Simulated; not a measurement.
# SnS2 monolayer (2H) under biaxial strain in the plane of the sheet, part 2 of 2

Aim: how do the optical modes of SnS2 monolayer (2H) shift and split under this strain?

DFT PBE, scalar-relativistic, plane waves, PAW; PAW set soft_1.

So far, highest optical mode at the zone centre (no LO-TO term) (cm⁻¹): step 5 (modes at rest) 350.

## (6) Relaxation of a member: biaxial strain of +5 % in the plane of the sheet

The cell takes a biaxial strain of +5 % in the plane of the sheet. The cell is held, and the atoms relax in it.

input.yaml

```yaml
crystal:
  lattice:
    - [3.7954177182, 0.0, 0.0]
    - [-1.8977088591, 3.2869281619, 0.0]
    - [0.0, 0.0, 30.0]
  atoms:
    - { symbol: Sn, position: [0.3333333333, 0.6666666667, 0.3333333333] }
    - { symbol: S, position: [0.6666666667, 0.3333333333, 0.3868684182] }
    - { symbol: S, position: [0.6666666667, 0.3333333333, 0.2797982485] }
  periodic: [true, true, false]
kpoints:
  mp_grid: { grid: [9, 9, 1] }
hamiltonian:
  xc: pbe
  pseudopotentials: { kind: paw, paw: { folder: soft_1 } }
scf:
  occupations: { method: gaussian, width: 0.02 }
output:
  forces: true
  stress: true
  eigenvalues: true
relax:
  adjacent_minimum: "off"
  f_tol: 0.001
  max_steps: 60
```

Run with:

```
$ dft run input.yaml --threads 4 --pin off --max-ram 16384MiB --backend cpu --events-out ev --progress --plain --runs-dir out
```

Numbers of over 12 decimals in the logs are rounded to 6 here.

The log of the run:

```text
[...]
--- Relaxed structure (4 steps of the walk, 3 accepted, 0 SCFs on fresh bases) ---
  F+E_penalty+E_count = -7828.52802910 eV   max|allowed force component| = 1.707e-4 eV/Å
  cell:  # Å, volume = 374.2580 Å³
    - [3.795418, 0.0, 0.0]
    - [-1.897709, 3.286928, 0.0]
    - [0.0, 0.0, 30.0]
  atoms:
    - { symbol: Sn, position: [0.333333, 0.666667, 0.333333] }
    - { symbol: S, position: [0.666667, 0.333333, 0.386822] }
    - { symbol: S, position: [0.666667, 0.333333, 0.279844] }
[key lines of the parts left out:]
SCF converged after 3 iterations
Free energy (F): -7828.528029 eV
Fermi energy:    -6.286608 eV
P = ½ c Tr σ = -4.3636 N/m
```

The job ended after 9.3 s (4 threads of Arm Neoverse V1, shared host; peak memory 0.6 GiB; 35 s of CPU time).

Hardly anything moved in the relaxation; the energy changed by under 0.2 meV an atom.

Numbers from this step:

```
gap on the k-mesh : 0.4771 eV
area per atom     : 4.158 Å²
```

The largest force component left is 0.17 meV/Å.

## (7) Zone-centre modes of the member: biaxial strain of +5 % in the plane of the sheet

The zone-centre modes follow for biaxial strain of +5 % in the plane of the sheet.

input.yaml, the sections that differ from step 6:

```yaml
crystal:
  lattice:
    - [3.7954177182, 0.0, 0.0]
    - [-1.8977088591, 3.2869281619, 0.0]
    - [0.0, 0.0, 30.0]
  atoms:
    - { symbol: Sn, position: [0.3333333333, 0.6666666667, 0.3333333333] }
    - { symbol: S, position: [0.6666666667, 0.3333333333, 0.386822428] }
    - { symbol: S, position: [0.6666666667, 0.3333333333, 0.2798442386] }
  periodic: [true, true, false]
scf:
  occupations: { method: fixed }
output:
  eigenvalues: true
phonons:
  method: dfpt
# kpoints, hamiltonian: as in step 6
# relax: removed
```

The log of the run:

```text
[...]
Crystal: 3 atoms, lattice volume = 374.258 Å³
Basis set: ecut = 420 eV, 7301 PW (Γ), exchange–correlation on 54×54×432 points (8 copies of the dense FFT grid, shifted against one another)
Bands: 17, of which v1, the nominal top of the filled ones, is band 13 counted from 1 (12 counted from 0)
Symmetry: 12 space group operations
k-points: 25 of 81 (irreducible under 2 space group operations, time reversal used)
[...]
SCF iter   1: F=—  HF=-7829.213565 eV  |F-HF|=—  |Δ(HF+E_count)|=         —  Δρ=1.76e-2  dr2=2.49e0  ethr=3.10e-3  ⟨swp⟩=7.5  Hψ=2507  notcnv=0  defer=50
[...]
SCF iter  10: F=-7828.528029 eV  HF=-7828.528029 eV  |F-HF|=1.91e-11  |Δ(HF+E_count)|=  7.91e-11  Δρ=5.63e-8  dr2=1.31e-11  ethr=1.00e-12  ⟨swp⟩=21.6  Hψ=5222  notcnv=0
SCF 1 converged in 10 iterations: F = -7828.528029 eV  dr2 = 1.31e-11
[...]
SCF converged after 10 iterations
Free energy (F): -7828.528029 eV
[...]
Internal energy: -7828.528029 eV  (E = F + TS)
E sigma→0 (E₀):  -7828.528029 eV
Fermi energy:    -6.525424 eV
[...]
--- Band table (eV; the first three rows and the last of 25) ---
  k-point 0: bands = [... 9 lower, -7.5640, -7.5279, -6.7373, -6.7373, -6.0484, -2.6493, -2.0815, -2.0815]
  k-point 1: bands = [... 9 lower, -7.7481, -7.6186, -7.1031, -6.8016, -5.4793, -2.4951, -2.1416, -1.8513]
  k-point 2: bands = [... 9 lower, -8.4535, -8.1525, -7.0906, -6.9558, -5.2191, -2.9783, -1.4904, -1.4300]
  k-point 24: bands = [... 9 lower, -9.5172, -9.4673, -7.7457, -6.7139, -5.0884, -2.9313, -1.4898, -0.8040]
[...]
ASR residual: 1.378e-4 → 0.000e0 eV/Å²; symmetrization residual: 1.370e-5 eV/Å²
  ASR residual per site (eV/Å²): 1.38e-4 5.88e-5 5.88e-5
  Γ frequencies (cm⁻¹): -149.70 -149.70 0.00 0.00 0.00 155.34 155.34 296.24 337.88
[...]
```

It took 29 s on 4 threads; peak memory 1.1 GiB; 1.8 min of CPU time.

Numbers from this step:

- sum-rule residual before enforcement: 1.38e-4 eV/Å²
- highest optical mode at the zone centre (no LO-TO term): 337.9 cm⁻¹
- lowest optical zone-centre mode: -149.7 cm⁻¹

Without the LO-TO term. Patterns of degenerate modes are one choice out of their space. The modes at Γ (shares of kinetic energy by element, %) (negative means imaginary):

| mode | frequency (cm⁻¹) | symmetry | Sn % | S % |
| --- | --- | --- | --- | --- |
| 1 | -149.7 | E'' | 0 | 100 |
| 2 | -149.7 | E'' | 0 | 100 |
| 3 | 0.0 | acoustic | 65 | 35 |
| 4 | 0.0 | acoustic | 65 | 35 |
| 5 | 0.0 | acoustic | 65 | 35 |
| 6 | 155.3 | E' | 35 | 65 |
| 7 | 155.3 | E' | 35 | 65 |
| 8 | 296.2 | A2'' | 35 | 65 |
| 9 | 337.9 | A1' | 0 | 100 |

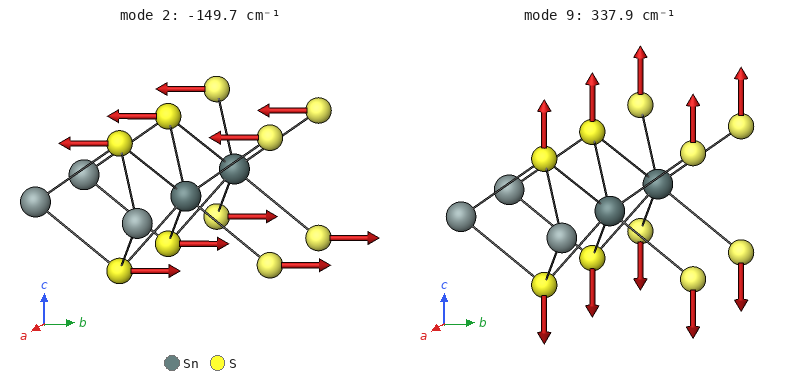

Displacement patterns of modes 2 and 9 at Γ; arrows are exaggerated. 2×1×1 cells are drawn. Some periodic images of atoms are drawn too.

The lowest optical mode is imaginary, 149.7i cm⁻¹, so the energy falls along it, and the highest lies at 337.9 cm⁻¹.

For the highest optical mode at the zone centre (no LO-TO term), step 5 gave 350 cm⁻¹; this run, with strain 5 %, gives 338 cm⁻¹ (-3 %).

## (8) A member of the series: biaxial strain of -3 % in the plane of the sheet

The cell takes a biaxial strain of -3 % in the plane of the sheet. The cell is held, and the atoms relax in it.

input.yaml

```yaml
crystal:
  lattice:
    - [3.506243035, 0.0, 0.0]
    - [-1.7531215175, 3.0364955402, 0.0]
    - [0.0, 0.0, 30.0]
  atoms:
    - { symbol: Sn, position: [0.3333333333, 0.6666666667, 0.3333333333] }
    - { symbol: S, position: [0.6666666667, 0.3333333333, 0.3874454018] }
    - { symbol: S, position: [0.6666666667, 0.3333333333, 0.2792212649] }
  periodic: [true, true, false]
kpoints:
  mp_grid: { grid: [9, 9, 1] }
hamiltonian:
  xc: pbe
  pseudopotentials: { kind: paw, paw: { folder: soft_1 } }
scf:
  occupations: { method: gaussian, width: 0.02 }
output:
  forces: true
  stress: true
  eigenvalues: true
relax:
  adjacent_minimum: "off"
  f_tol: 0.001
  max_steps: 60
```

The log of the run:

```text
[...]
Crystal: 3 atoms, lattice volume = 319.401 Å³
Basis set: ecut = 420 eV, 6215 PW (Γ), exchange–correlation on 48×48×432 points (8 copies of the dense FFT grid, shifted against one another)
Bands: 17, of which v1, the nominal top of the filled ones, is band 13 counted from 1 (12 counted from 0)
Symmetry: 12 space group operations
[...]
--- Relaxed structure (4 steps of the walk, 3 accepted, 0 SCFs on fresh bases) ---
  F+E_penalty+E_count = -7828.62476556 eV   max|allowed force component| = 2.836e-4 eV/Å
  cell:  # Å, volume = 319.4007 Å³
    - [3.506243, 0.0, 0.0]
    - [-1.753122, 3.036496, 0.0]
    - [0.0, 0.0, 30.0]
  atoms:
    - { symbol: Sn, position: [0.333333, 0.666667, 0.333333] }
    - { symbol: S, position: [0.666667, 0.333333, 0.387595] }
    - { symbol: S, position: [0.666667, 0.333333, 0.279072] }
[key lines of the parts left out:]
SCF converged after 4 iterations
Free energy (F): -7828.624766 eV
Fermi energy:    -5.776376 eV
P = ½ c Tr σ = 3.8399 N/m
```

Wall time 8.4 s (4 threads); peak memory 0.55 GiB.

No atom moved by 0.005 Å in the relaxation.

Numbers from this step:

```
gap on the k-mesh : 0.7687 eV
area per atom     : 3.549 Å²
```

The largest force component left is 0.28 meV/Å.

## (9) Zone-centre modes of the member: biaxial strain of -3 % in the plane of the sheet

The zone-centre modes follow for biaxial strain of -3 % in the plane of the sheet.

input.yaml, the sections that differ from step 8:

```yaml
crystal:
  lattice:
    - [3.506243035, 0.0, 0.0]
    - [-1.7531215175, 3.0364955402, 0.0]
    - [0.0, 0.0, 30.0]
  atoms:
    - { symbol: Sn, position: [0.3333333333, 0.6666666667, 0.3333333333] }
    - { symbol: S, position: [0.6666666667, 0.3333333333, 0.3875945044] }
    - { symbol: S, position: [0.6666666667, 0.3333333333, 0.2790721623] }
  periodic: [true, true, false]
scf:
  occupations: { method: fixed }
output:
  eigenvalues: true
phonons:
  method: dfpt
# kpoints, hamiltonian: as in step 8
# relax: removed
```

The log of the run:

```text
[...]
Crystal: 3 atoms, lattice volume = 319.401 Å³
Basis set: ecut = 420 eV, 6215 PW (Γ), exchange–correlation on 48×48×432 points (8 copies of the dense FFT grid, shifted against one another)
Bands: 17, of which v1, the nominal top of the filled ones, is band 13 counted from 1 (12 counted from 0)
Symmetry: 12 space group operations
k-points: 25 of 81 (irreducible under 2 space group operations, time reversal used)
[...]
k-point 2: bands = [... 9 lower, -8.4635, -7.6560, -7.4223, -6.4823, -4.1027, -2.4573, -0.2744, -0.2444]
  k-point 24: bands = [... 9 lower, -9.7678, -9.6950, -7.6877, -6.8877, -4.4069, -2.7252, -0.5074, 0.2294]
  ° read free of the cell's end (the report's vacuum.weakly_bound_levels)
[...]
ASR residual: 1.016e-4 → 0.000e0 eV/Å²; symmetrization residual: 7.761e-6 eV/Å²
  ASR residual per site (eV/Å²): 5.59e-5 1.02e-4 1.02e-4
  Γ frequencies (cm⁻¹): -96.05 -96.05 0.00 0.00 0.00 199.89 199.89 357.42 359.07
[...]
[key lines of the parts left out:]
SCF converged after 10 iterations
Free energy (F): -7828.624766 eV
Fermi energy:    -6.160452 eV
```

It took 24 s on 4 threads; peak memory 0.94 GiB.

Numbers from this step:

```
sum-rule residual before enforcement                    : 1.02e-4 eV/Å²
highest optical mode at the zone centre (no LO-TO term) : 359.1 cm⁻¹
lowest optical zone-centre mode                         : -96.05 cm⁻¹
```

Without the LO-TO term. Patterns of degenerate modes are one choice out of their space. Modes at Γ, with each element's share of the kinetic energy (negative means imaginary):

| mode | frequency (cm⁻¹) | symmetry | Sn % | S % |
| --- | --- | --- | --- | --- |
| 1 | -96.0 | E'' | 0 | 100 |
| 2 | -96.0 | E'' | 0 | 100 |
| 3 | 0.0 | acoustic | 65 | 35 |
| 4 | 0.0 | acoustic | 65 | 35 |
| 5 | 0.0 | acoustic | 65 | 35 |
| 6 | 199.9 | E' | 35 | 65 |
| 7 | 199.9 | E' | 35 | 65 |
| 8 | 357.4 | A1' | 0 | 100 |
| 9 | 359.1 | A2'' | 35 | 65 |

The lowest optical mode is imaginary, 96.0i cm⁻¹, so the energy falls along it, and the highest lies at 359.1 cm⁻¹.

Between step 5 and this run (strain -3 %) the value for the highest optical mode at the zone centre (no LO-TO term) moves from 350 cm⁻¹ to 359 cm⁻¹ (+3 %).

## (10) All members side by side

The members are set side by side, also those not shown above.

Energies are extrapolated to zero smearing, and E0 is that at rest; imaginary frequencies occur in the series; the cell is clamped and the atoms are relaxed. State of the crystal along the series:

| strain (%) | E - E0 (meV/atom) | gap on mesh (eV) |
| --- | --- | --- |
| -3 | 25.33 | 0.7687 |
| -2 | 10.97 | 0.8091 |
| -1 | 2.673 | 0.8366 |
| 0 | 0 | 0.853 |
| 1 | 2.551 | 0.8602 |
| 2 | 9.943 | 0.8481 |
| 3 | 21.81 | 0.7683 |
| 4 | 37.8 | 0.6196 |
| 5 | 57.58 | 0.4771 |

Optical modes are counted from below at rest and tracked from member to member by their patterns, and modes that stay within 0.3 cm⁻¹ of each other stand once; labels, where given, are those at rest; imaginary frequencies occur in the series; the cell is clamped and the atoms are relaxed. Optical modes along the series:

| strain (%) | optical mode 1 E'' (cm⁻¹) | optical mode 2 E' (cm⁻¹) | optical mode 3 A2'' (cm⁻¹) | optical mode 4 A1' (cm⁻¹) |
| --- | --- | --- | --- | --- |
| -3 | -96.05 | 199.9 | 359.1 | 357.4 |
| -2 | -104.3 | 195 | 351 | 355 |
| -1 | -112 | 189.9 | 342.9 | 352.5 |
| 0 | -119.3 | 184.6 | 335 | 350.1 |
| 1 | -126.1 | 179.1 | 327.1 | 347.7 |
| 2 | -132.5 | 173.4 | 319.3 | 345.2 |
| 3 | -138.6 | 167.5 | 311.5 | 342.8 |
| 4 | -144.3 | 161.5 | 303.8 | 340.4 |
| 5 | -149.7 | 155.3 | 296.2 | 337.9 |

Value and slope at zero strain of a cubic (a lower polynomial where under five rows exist) through the rows within 2 % of rest. Slopes at rest:

| mode | frequency (cm⁻¹) | shift per percent of strain (cm⁻¹) |
| --- | --- | --- |
| optical mode 2 E' | 184.6 | -5.42 |
| optical mode 3 A2'' | 335 | -7.93 |
| optical mode 4 A1' | 350.1 | -2.42 |

## (11) What came out

```yaml
members: 9
highest_optical_mode_at_the_zone_centre_no_lo_to_term_at_rest: 350.1 cm⁻¹
optical_mode_2_e_shift_per_percent: -5.42 cm⁻¹
optical_mode_3_a2_shift_per_percent: -7.93 cm⁻¹
optical_mode_4_a1_shift_per_percent: -2.42 cm⁻¹
```

**Reading.** The fastest shift in the table of slopes is -7.9 cm⁻¹ for each percent (optical mode 3 A2''). A mode is imaginary at strain (%) -3, -2, -1, 0, 1, 2, 3, 4 and 5, where this structure is not a minimum. These are harmonic frequencies at zero temperature: anharmonic shifts, linewidths and thermal expansion are left out. Spin-orbit coupling is left out, which can matter for the heavy elements here. The starting cell was built on a prototype and not taken from a measurement. Only the zone centre was solved, so an instability at another wavevector cannot show here. In a sheet the LO-TO splitting vanishes at the zone centre, so no such term is missing here.

[Logs are printed without paths, hosts, clocks, repeated set-up lines and the standing remarks that a program may print on its own settings, such as how far it seeks lower states.]

[Hosts, paths, dates, database ids (printed as entryN), source tags and the programs' standing remarks are cut or masked in the printed files.]
